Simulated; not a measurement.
**BFHSeSi (SMILES FB[Se]#[Si]) (doublet): density, localisation and related maps**

Input file:

```
crystal:
  periodic: [false, false, false]
  atoms:
    - symbol: B
      position_ang: [-1.595350, 1.116187, -2.019380]
    - symbol: F
      position_ang: [-2.498507, 2.042032, -1.777933]
    - symbol: Se
      position_ang: [-1.431611, -0.381160, -0.755358]
    - symbol: Si
      position_ang: [0.259271, -1.492240, -1.807990]
    - symbol: H
      position_ang: [-0.897049, 1.206442, -2.998754]
basis:
  gaussian:
    orbitals: def2-TZVPD
magnetization:
  spin_polarized: true
  initial_magnetization: 1
hamiltonian:
  xc: pbe0
output: {forces: true, orbitals: {seedname: orbitals}}
```

Command:

```sh
dft run input.yaml --threads 1 --pin off --max-ram 2610MiB --events-out events.jsonl --progress --plain --runs-dir runs
```

Geometry: PBE0-D3(BJ)/def2-SVP.

The calculation used isolated molecule in a Gaussian basis; Kohn-Sham density functional theory, functional PBE0.

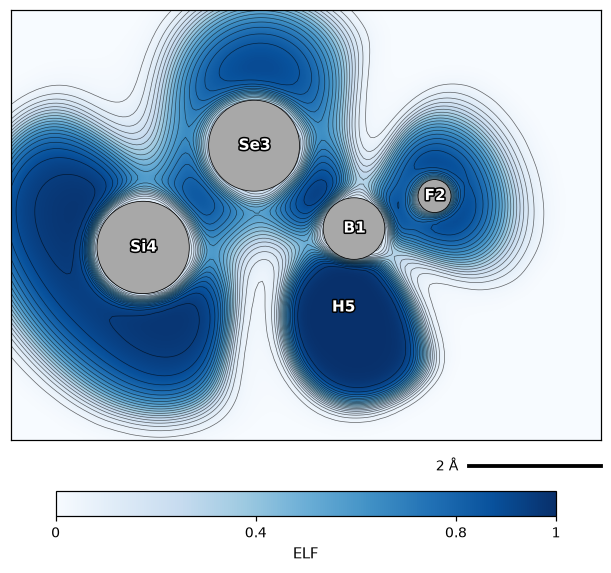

Figure 1. Electron localisation function on the molecular plane. Grey discs cover the atomic cores.

Q: What do the fields say about this system?

A: The plane passes through B, F, Se, Si and H nuclei. B–F (1.32 Å): the ELF peaks at about 0.85 between the atoms, as expected for a shared but strongly polarised pair. B–Se (1.97 Å): the ELF peaks at about 0.95 between the atoms: a shared electron pair. Si–Se (2.28 Å): the ELF peaks at about 0.85 between the atoms; a shared electron pair. B–H (1.21 Å): the ELF climbs to about 1 towards the hydrogen, as it does in any bond to H; an ordinary covalent bond to hydrogen. The ELF also peaks beside Si4, F2 and Se3, away from the bonds: non-bonding electrons, paired or unpaired.

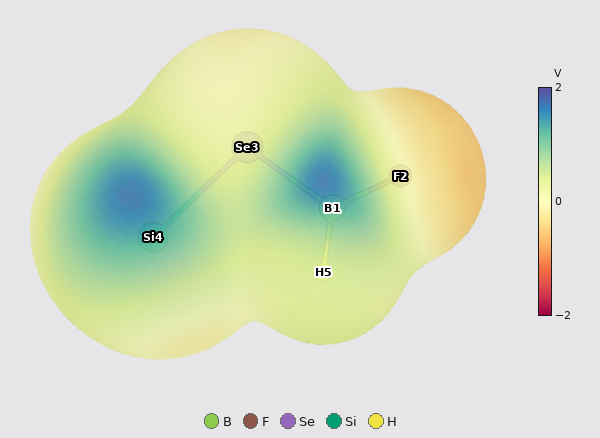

Figure 2. The molecular electrostatic potential painted on the density surface at 0.002 e/bohr³, seen at a tilt; red is negative and blue positive.

Q: Describe the electrostatic potential map.

A: The most negative region (about −0.5 V, or −12 kcal/mol for a unit charge) lies over F2, the most positive (about +1.7 V, or +39 kcal/mol for a unit charge) over B1 and Si4.

Q: What dipole moment does the calculation give?

A: Its dipole moment is 0.86 D.

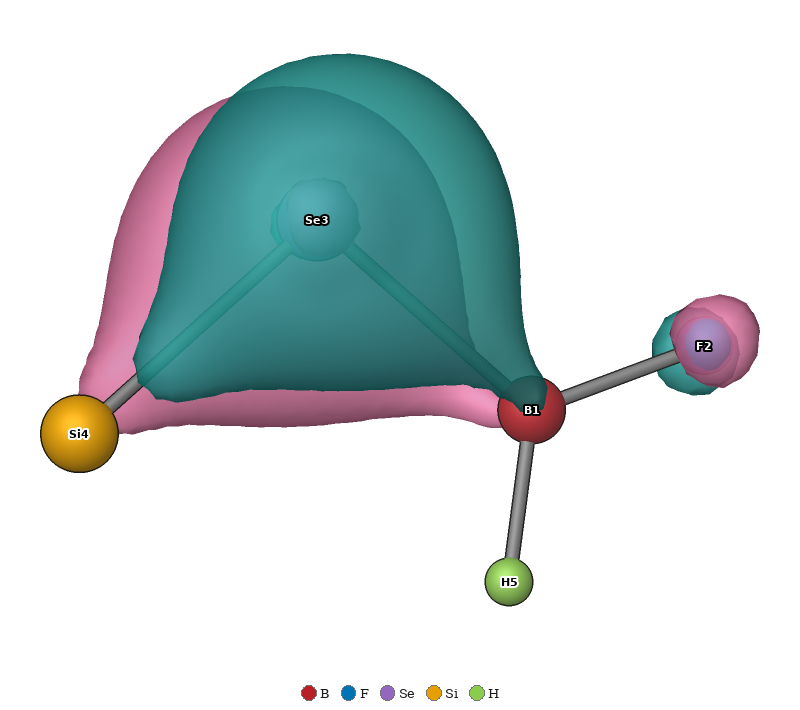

Figure 3. The HOMO−1 (β) at ±0.15 Å⁻³ᐟ² (teal and pink are the two phases), seen at a tilt.

Q: Describe this orbital and give its energy.

A: It lies mainly on Se3 (about 75 %), Si4 (about 15 %) and B1 (about 10 %); it changes sign across the molecular plane (π type). Its energy is −8.27 eV.

The run behind this (5 atoms in its input) took 21 s of wall time on one thread of Intel Xeon 6975P-C (Granite Rapids). The host was shared with other jobs. The program was a development build.
